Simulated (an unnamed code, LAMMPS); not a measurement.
Below: the Lowdin charge (valence less population) of liquid K(F,Br) at 930 K.

Method: Kohn-Sham DFT, PBE, PAW (set soft_2), plane waves (unnamed code). Settings: cutoff 420 eV, 1×1×1 k-mesh, Gaussian occupations, smearing width 0.025 eV, threads 8, repeats 1×1×1. One k-point samples the zone, so gaps and level spacings can miss the band edges. The program's warnings: xc potential rough in thin density. The pressure of a single frame lacks the kinetic term. Only the Γ point is sampled, in a cell whose shortest periodic width is 15 Å.

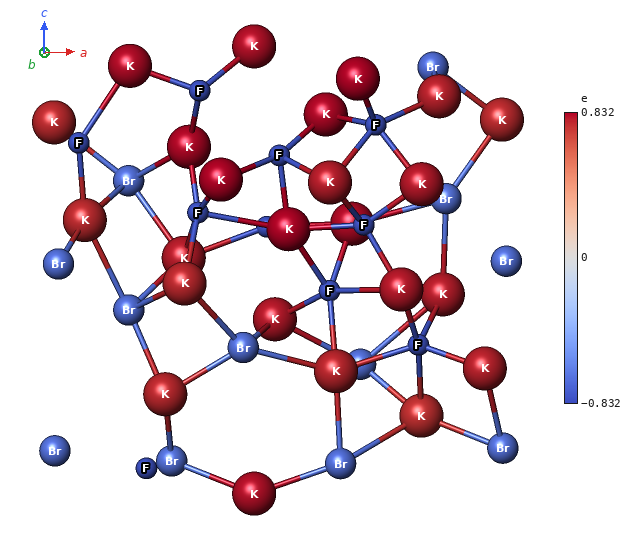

Atoms coloured by Lowdin charge (valence less population). Drawn is a slice 6 Å thick, seen along the normal of the ac plane. Bonds to atoms that aren't drawn are left out.

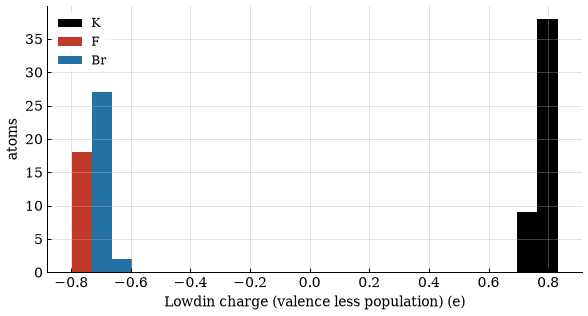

Lowdin charge (valence less population) as a stacked histogram.

**Question.** What are the main numbers here, and why do they look so?

Electrons move towards the most electronegative element, F, which turns negative. Of the Lowdin charge (valence less population) by atom, the largest in size is 0.832 e, on K17; means by element: K 0.789, F -0.793, Br -0.676.

These charges lack the spilled electrons, 0.034 e an atom on average. Lowdin charge (valence less population) by element, in e:

```csv
element,atoms,mean,spread (r.m.s.),least,largest
K,47,0.789,0.026,0.733,0.832
F,18,-0.793,0.003,-0.798,-0.787
Br,29,-0.676,0.010,-0.698,-0.660
```

The atoms farthest from the mean of their element:

```
atom          x, y, z (Å)  Lowdin charge (valence less population) (e)
 K18   14.64, 14.79, 3.81                                        0.733
 K11     7.61, 3.42, 5.06                                        0.734
 K41    5.52, 14.60, 5.11                                        0.743
 K17     7.97, 7.06, 8.86                                        0.832
 K27    9.91, 12.99, 5.53                                        0.748
 K26  10.19, 12.12, 13.22                                        0.830
 K12   10.15, 4.57, 14.19                                        0.829
  K5    5.53, 5.10, 10.74                                        0.828
```

Measured cost of this study's runs, whether or not they are used above (K47Br29F18, 94 atoms), on shared hosts:

| program | run | level | k-mesh | cutoff | hardware | wall time |
| --- | --- | --- | --- | --- | --- | --- |
| unnamed code | SCF and DOS | PBE | 1×1×1 | 420 eV | 8 threads of Intel Xeon 6975P-C (Granite Rapids) | 88 s |
| unnamed code | SCF and DOS (altered settings) | PBE | 1×1×1 | 200 eV | 8 threads of Intel Xeon 6975P-C (Granite Rapids) | 9.7 s |
| unnamed code | SCF and DOS (altered settings) | PBE | 1×1×1 | 250 eV | 8 threads of Intel Xeon 6975P-C (Granite Rapids) | 11 s |
| unnamed code | SCF and DOS | PBE, spin-polarised | 1×1×1 | 420 eV | 8 threads of Intel Xeon 6975P-C (Granite Rapids) | 35 s |
| unnamed code | SCF and DOS | r2SCAN | 1×1×1 | 500 eV | 8 threads of Intel Xeon 6975P-C (Granite Rapids) | 58 s |
| unnamed code | SCF and DOS | PBE+D4 | 1×1×1 | 420 eV | 8 threads of Intel Xeon 6975P-C (Granite Rapids) | 22 s |

[Logs are printed without paths, hosts, clocks, repeated set-up lines and the standing remarks that a program may print on its own settings, such as how far it seeks lower states.]

[Hosts, paths, dates, database ids (printed as entryN), source tags and the programs' standing remarks are cut or masked in the printed files.]
